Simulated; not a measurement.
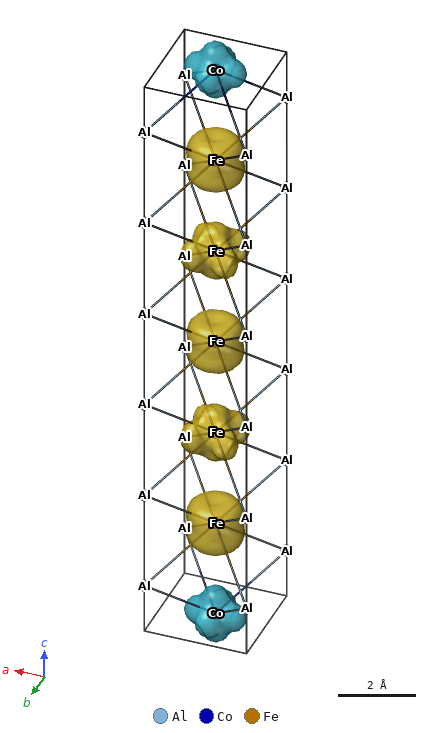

The picture shows: Al6Fe5Co. Isosurfaces of the spin density at +0.1 (yellow) and −0.1 e/Å³ (cyan), seen at an oblique angle. Sticks mark near contacts.

Space group P4/mmm; a structure generated by program, which may or may not match a known phase; not relaxed (largest force 0.4 eV/Å); computed pressure about −2 GPa in this cell; the program warned that a lower state may break the symmetry; spin-polarised.

Level of theory: DFT r2SCAN, scalar-relativistic, plane waves, PAW.

In a PAW calculation such maps are meaningful between the atoms, not at the nuclei.

Question: Where is the spin, and how is it ordered?

Answer: The largest spin moments sit on Co: −0.7 μB; Fe: +1.2 μB (×3) and +0.8 μB (×2) in one cell of 12 atoms, with smaller moments on other sites: Al (up to −0.05 μB): ferrimagnetic (opposed moments on unlike sites) in this solution. The cell of the calculation (12 atoms) carries 4.1 μB of net spin moment.

Run time: the r2SCAN single point behind this (12 atoms in its input) took 12 min (wall time) on 4 threads of Intel Xeon Platinum 8488C (Sapphire Rapids), with a peak memory of 3.7 GiB. The host was shared, so the time is rough. The program was a development build.
